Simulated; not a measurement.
# Run report: GdBi, single-point calculation (part 1 of 2)

- system: GdBi (P6₃/mmc, 8 atoms in the cell)
- method: DFT PBE+U, scalar-relativistic, plane waves, PAW, Ueff = 6 eV on Gd f, spin-polarised

The structure was built on a prototype by a generator; it need not be a known phase. It belongs to a series of runs on one base structure; here: coarse mesh, to find the state of the open shells. Figures and captions count atoms from 1; the log counts them from 0 in places.

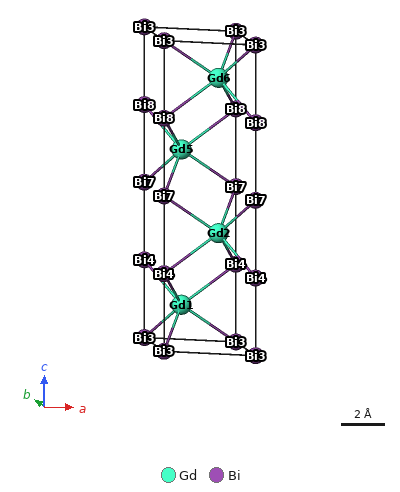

Figure 1. The input geometry (ball-and-stick view of the cell of the calculation, seen slightly off an axis; atoms are numbered from 1 in the order of the input). An atom can appear more than once, as a periodic image. Near neighbours in the periodic cell (some may lie outside the picture): Gd has 6 Bi at 3.21 Å; Bi has 6 Gd at 3.21 Å.

**Input file**
```yaml
crystal:
  lattice:
    - [4.5389657569, 0.0, 0.0]
    - [-2.2694828785, 3.9308596524, 0.0]
    - [0.0, 0.0, 14.7865089904]
  atoms:
    - { symbol: Gd, position: [0.3333333333, 0.6666666667, 0.125], spin: 7.0 }
    - { symbol: Gd, position: [0.6666666667, 0.3333333333, 0.375], spin: 7.0 }
    - { symbol: Bi, position: [0.0, 0.0, 0.0] }
    - { symbol: Bi, position: [0.0, 0.0, 0.25] }
    - { symbol: Gd, position: [0.3333333333, 0.6666666667, 0.625], spin: -7.0 }
    - { symbol: Gd, position: [0.6666666667, 0.3333333333, 0.875], spin: -7.0 }
    - { symbol: Bi, position: [0.0, 0.0, 0.5] }
    - { symbol: Bi, position: [0.0, 0.0, 0.75] }
basis:
  ecutwfc: 420
  ecutrho_ratio: 4
kpoints:
  mp_grid: { grid: [4, 4, 1] }
hamiltonian:
  xc: pbe
  hubbard: { sites: [{ species: Gd, l: f, u_eff: 6.0 }] }
scf:
  occupations: { method: gaussian, width: 0.05 }
output:
  forces: true
  stress: true
  eigenvalues: true
  populations: true
  hubbard: { sites: [{ species: Gd, l: f }] }
  write_density: true
  write_potential: true
  elf: true
  volumetric_format: npy
magnetization:
  spin_polarized: true
```

Command:
```bash
dft run input.yaml --threads 2 --pin off --max-ram 2662MiB --backend cpu --events-out ev --progress --plain --runs-dir out
```

**Log**
```
Gd: projections on atomic orbitals take those of the free atom [Kr 4d10] 4f7 5s2 5p6 5d1 6s2, of charge +0.00 (hamiltonian.pseudopotentials.projection_atoms); the dataset's partial waves leave at most 2.5e-4 of an orbital's norm unspanned inside its sphere
Bi: projections on atomic orbitals take those of the free atom [Xe 4f14] 5d10 6s2 6p3, of charge +0.00 (hamiltonian.pseudopotentials.projection_atoms); the dataset's partial waves leave at most 4.7e-5 of an orbital's norm unspanned inside its sphere
Engine: dft, aarch64-unknown-linux-gnu
Pseudopotentials: kind: paw
Pseudopotential: Gd, paw, valence charge 18, recommended cutoff 420 eV (normal), Gd.paw
Pseudopotential: Bi, paw, valence charge 15, recommended cutoff 420 eV (normal), Bi.paw
Functional definition: PBE
  parameter kappa = 0.804
  parameter beta = 0.06672455060314922
  exchange = pbe_x(kappa = kappa, mu = beta*pi^2/3)
  correlation = pbe_c(beta = beta)
Crystal: 8 atoms, lattice volume = 263.821 Å³
Basis set: ecut = 420 eV, 5167 PW (Γ), exchange–correlation on 64×64×200 points (8 copies of the dense FFT grid, shifted against one another)
Bands: 96, of which v1, the nominal top of the filled ones, is band 66 counted from 1 (65 counted from 0)
Symmetry: 12 space group operations
Space group: P-3m1 (ITA 164), of the structure as read, at distance tolerance 6.4e-5 Å
Magnetic group: BNS 164.90 (UNI 1320), of the structure as read, at distance tolerance 6.4e-5 Å
k-points: 4 of 16
Non-local potential: Gd, projectors of the file, l = 0: 3, l = 1: 2, l = 2: 2, l = 3: 3
Non-local potential: Bi, projectors of the file, l = 0: 2, l = 1: 2, l = 2: 2, l = 3: 2
PAW form: soft (Blöchl's): semilocal exchange-correlation on the pseudo side does not see the compensation charge
PAW one-centre angular grid: Gd, 590 points (default); XC on 64 Gauss nodes
PAW one-centre angular grid: Bi, 590 points (default); XC on 64 Gauss nodes
Initial density: superposition of atomic densities (chi_scale 0.1, normalization cell, long waves kept (reshape's long-wave potential 0.00 eV rms))
Starting magnetic order: antiferromagnet; a translation exchanges its spin sublattices: spin-degenerate at every k-point
Initial wavefunctions: pseudopotential atomic-orbital guess
Functional: x = pbe(κ = 0.804, μ = 0.2195149727645171), c = pbe(β = 0.06672455060314922)
SCF iter   1: F=—  HF=-86920.487669 eV  |F-HF|=—  |Δ(HF+E_count)|=         —  Δρ=2.60e-2 (↑2.60e-2 ↓2.56e-2)  dr2=5.83e0  dr2_m=8.35e-1  M=-0.032 μB ∫|m|=28.391 μB  β_m=0.30  ethr=3.10e-3  ⟨swp⟩=5.8  Hψ=2750  notcnv=0  defer=2
preconditioner: auto → Resta (q_TF=auto, 2.431 Å⁻¹)  ε∞=3.5  [insulator: Δε(μ)=0.202 eV  Ē_g=16.139 eV  σ=0.050 eV  W_gap=0.97  n_scr=64 (ndim 8)  ℏωp=25.5 eV  f_vac=0.000  D(μ)=1.29/eV (n_scr^D=4)  ε∞_Penn≈3.5]
spin=Collinear: Resta preconditioning applied to the charge; magnetization (m = ρ↑ − ρ↓) channel mixes plain (no charge-response kernel on spin).
SCF iter   2: F=—  HF=-86919.314209 eV  |F-HF|=—  |Δ(HF+E_count)|=    1.17e0  Δρ=2.16e-2 (↑2.12e-2 ↓2.16e-2)  dr2=1.57e0  dr2_m=7.59e-1  M=-0.022 μB ∫|m|=28.869 μB  β_m=0.54  ethr=3.10e-3  ⟨swp⟩=4.0  Hψ=1609  notcnv=0
SCF iter   3: F=—  HF=-86920.367709 eV  |F-HF|=—  |Δ(HF+E_count)|=    1.05e0  Δρ=1.19e-2 (↑1.19e-2 ↓1.07e-2)  dr2=4.37e-1  dr2_m=2.61e-1  M=-0.009 μB ∫|m|=29.403 μB  β_m=0.72  ethr=1.19e-3  ⟨swp⟩=2.6  Hψ=1579  notcnv=0  defer=1
SCF iter   4: F=—  HF=-86921.061268 eV  |F-HF|=—  |Δ(HF+E_count)|=   6.94e-1  Δρ=4.75e-3 (↑4.26e-3 ↓4.75e-3)  dr2=5.58e0  dr2_m=5.89e-3  M=-0.096 μB ∫|m|=29.510 μB  β_m=0.55  ethr=3.31e-4  ⟨swp⟩=4.0  Hψ=2083  notcnv=0  recentre
SCF iter   5: F=—  HF=-86920.865108 eV  |F-HF|=—  |Δ(HF+E_count)|=   1.96e-1  Δρ=2.62e-3 (↑2.62e-3 ↓2.21e-3)  dr2=1.66e0  dr2_m=9.46e-4  M=0.053 μB ∫|m|=29.670 μB  β_m=0.53  ethr=3.31e-4  ⟨swp⟩=4.8  Hψ=2395  notcnv=0
SCF iter   6: F=—  HF=-86920.779438 eV  |F-HF|=—  |Δ(HF+E_count)|=   8.57e-2  Δρ=6.32e-4 (↑5.91e-4 ↓6.32e-4)  dr2=1.41e-3  dr2_m=5.26e-4  M=-0.003 μB ∫|m|=29.757 μB  β_m=0.66  ethr=3.31e-4  ⟨swp⟩=3.9  Hψ=1348  notcnv=0
SCF iter   7: F=—  HF=-86920.782184 eV  |F-HF|=—  |Δ(HF+E_count)|=   2.75e-3  Δρ=3.05e-4 (↑3.05e-4 ↓2.93e-4)  dr2=3.71e-4  dr2_m=1.24e-4  M=-0.002 μB ∫|m|=29.808 μB  β_m=0.78  ethr=1.07e-6  ⟨swp⟩=2.0  Hψ=1457  notcnv=0
SCF iter   8: F=—  HF=-86920.783053 eV  |F-HF|=—  |Δ(HF+E_count)|=   8.70e-4  Δρ=8.70e-5 (↑8.70e-5 ↓7.68e-5)  dr2=5.26e-5  dr2_m=1.10e-5  M=-0.001 μB ∫|m|=29.853 μB  β_m=0.84  ethr=2.81e-7  ⟨swp⟩=2.4  Hψ=1407  notcnv=0
Initial density: handed on by an earlier stage of this run
iter 1 solved again at ethr=3.60e-8 eV; its pass at ethr=7.58e-7 eV (dr2=4.75e-5 eV) is discarded
SCF iter   1: F=—  HF=-86920.783059 eV  |F-HF|=—  |Δ(HF+E_count)|=         —  Δρ=8.66e-5 (↑8.66e-5 ↓7.63e-5)  dr2=5.61e-5  dr2_m=1.03e-5  M=-0.001 μB ∫|m|=29.853 μB  ethr=3.60e-8  ⟨swp⟩=2.5  Hψ=5793  notcnv=0
iteration 1: the SCF starts in the orbital order of the open f shells that the search before it chose, by its bands or by converging an SCF in each of two, with that order's moments; no other order was found more than 0.2 meV higher (one found slightly lower counts as degenerate)
preconditioner: auto → Resta (q_TF=auto, 2.431 Å⁻¹)  ε∞=3.2  [insulator: Δε(μ)=0.236 eV  Ē_g=17.027 eV  σ=0.050 eV  W_gap=0.84  n_scr=64 (ndim 8)  ℏωp=25.5 eV  f_vac=0.000  D(μ)=5.22/eV (n_scr^D=38)  ε∞_Penn≈3.2]
spin=Collinear: Resta preconditioning applied to the charge; magnetization (m = ρ↑ − ρ↓) channel mixes plain (no charge-response kernel on spin).
SCF iter   2: F=—  HF=-86920.783322 eV  |F-HF|=—  |Δ(HF+E_count)|=         —  Δρ=1.11e-4 (↑1.11e-4 ↓8.71e-5)  dr2=2.99e-3  dr2_m=2.52e-6  M=0.000 μB ∫|m|=29.862 μB  β_m=0.30  ethr=3.60e-8  ⟨swp⟩=3.0  Hψ=1347  notcnv=0
Mixer restart at iter 2: flushing history
SCF iter   3: F=—  HF=-86920.783228 eV  |F-HF|=—  |Δ(HF+E_count)|=   9.36e-5  Δρ=8.19e-5 (↑6.60e-5 ↓8.19e-5)  dr2=1.44e-3  dr2_m=1.53e-6  M=-0.002 μB ∫|m|=29.864 μB  β_m=0.24  ethr=3.60e-8  ⟨swp⟩=3.0  Hψ=1281  notcnv=0
SCF iter   4: F=—  HF=-86920.783145 eV  |F-HF|=—  |Δ(HF+E_count)|=   8.26e-5  Δρ=2.80e-5 (↑2.80e-5 ↓2.57e-5)  dr2=8.97e-6  dr2_m=9.85e-7  M=-0.001 μB ∫|m|=29.864 μB  β_m=0.36  ethr=3.60e-8  ⟨swp⟩=2.0  Hψ=1185  notcnv=0
SCF iter   5: F=—  HF=-86920.783149 eV  |F-HF|=—  |Δ(HF+E_count)|=   3.63e-6  Δρ=1.48e-5 (↑1.41e-5 ↓1.48e-5)  dr2=4.04e-7  dr2_m=4.67e-7  M=-0.001 μB ∫|m|=29.867 μB  β_m=0.58  ethr=6.79e-9  ⟨swp⟩=2.0  Hψ=1272  notcnv=0
SCF iter   6: F=-86920.783154 eV  HF=-86920.783153 eV  |F-HF|=5.11e-7  |Δ(HF+E_count)|=   4.27e-6  Δρ=6.29e-6 (↑6.29e-6 ↓6.17e-6)  dr2=2.06e-8  dr2_m=9.01e-8  M=-0.000 μB ∫|m|=29.870 μB  ethr=7.58e-11  ⟨swp⟩=9.1  Hψ=6062  notcnv=0
SCF 1 converged in 6 iterations: F = -86920.783154 eV  dr2 = 2.06e-8
  greatest PAW one-centre occupation: 0.998 electrons in one spin orbital (limit 2), on the Gd atom at site 5 (counted from 0), in its partial waves of l = 0
SCF converged after 14 iterations (8 of them in the search for the orbital order of the open f shells)
Magnetization: -0.0002 μB (65.9999 up, 66.0001 down)
Absolute magnetization: 29.8750 μB (∫|ρ↑−ρ↓|, with the PAW one-centre terms)
Spin contamination: 14.3777 ħ² per cell (⟨S²⟩ above its minimum at these occupations)
Per-site moments (μB) at R_I (Å): [(7.192574459002594, 1.3228114568881444), (7.192574459002594, 1.3228114568881444), (-2.4703369599358846e-5, 1.3228114568881442), (-0.04826658124883381, 1.3228114568881444), (-7.192614408433934, 1.3228114568881442), (-7.192614408433933, 1.3228114568881442), (-2.470336959905009e-5, 1.3228114568881446), (0.04821429808676805, 1.3228114568881442)]
Free energy (F): -86920.783154 eV
Harris-Foulkes:  -86920.783153 eV  (|F-HF|=5.11e-7)
Internal energy: -86920.776529 eV  (E = F + TS)
E sigma→0 (E₀):  -86920.779841 eV
Entropy (-TS):   -0.006625 eV (-0.828 meV/atom)
Fermi energy:    11.849275 eV
--- Per-component energies (eV) ---
  E_band       = -639.897717
  E_kinetic    = 2831.575287
  E_local      = -14894.698093  (includes V_loc(G=0)·N_el)
  E_nonlocal   = 3371.393219
  E_hartree    = 5638.613490
  E_xc         = -1539.598442
  E_vxc        = -1591.643454  (∫ρ·V_xc dr)
  E_hubbard    = 0.231654  (on-site DFT+U / exact-exchange correction)
  E_vhub       = -83.714224  (the Hubbard potential's part of the band-sum identity)
  E_paw        = -68444.969106  (= ΣΔE_a)
  E_vpaw       = -1550.033009  (= ΣTr[D̂ρ^β])
  E_aug_tail   = -0.001756  (compensation charges beyond the density's cutoff)
  E_ewald      = -13883.322783
  E_smearing   = -0.006625  (= −TS)
  E_closure    = -0.000000  (closes the sum)
  Σ components = -86920.783154   (vs F -86920.783154, Δ=0.00e0)
--- Forces (eV/Å), atoms counted from 1 ---
  atom   1  Gd    -0.00000000    -0.00000000     0.06023381
  atom   2  Gd     0.00000000     0.00000000    -0.06023381
  atom   3  Bi     0.00000000    -0.00000000     0.00005483
  atom   4  Bi     0.00000000     0.00000000     0.00000000
  atom   5  Gd     0.00000000    -0.00000000     0.06024584
  atom   6  Gd    -0.00000000     0.00000000    -0.06024584
  atom   7  Bi    -0.00000000     0.00000000    -0.00005483
  atom   8  Bi     0.00000000    -0.00000000     0.00000000
  max |Σ_I F_I| component: 4.63e-18 eV/Å
--- Stress (GPa, compression-positive) ---
        1.339274      -0.000000       0.000000
       -0.000000       1.339274      -0.000000
        0.000000      -0.000000      -4.091125
  P = ⅓ Tr σ = -0.4709 GPa (-4.709 kbar)
--- Band table (eV; the first three rows and the last of 8) ---
```

The PBE+U single point behind this (8 atoms in its input) took 26 s of wall time on 2 threads of Arm Neoverse V2, with a peak memory of 0.73 GiB. The host was shared with other jobs. The program was a development build.
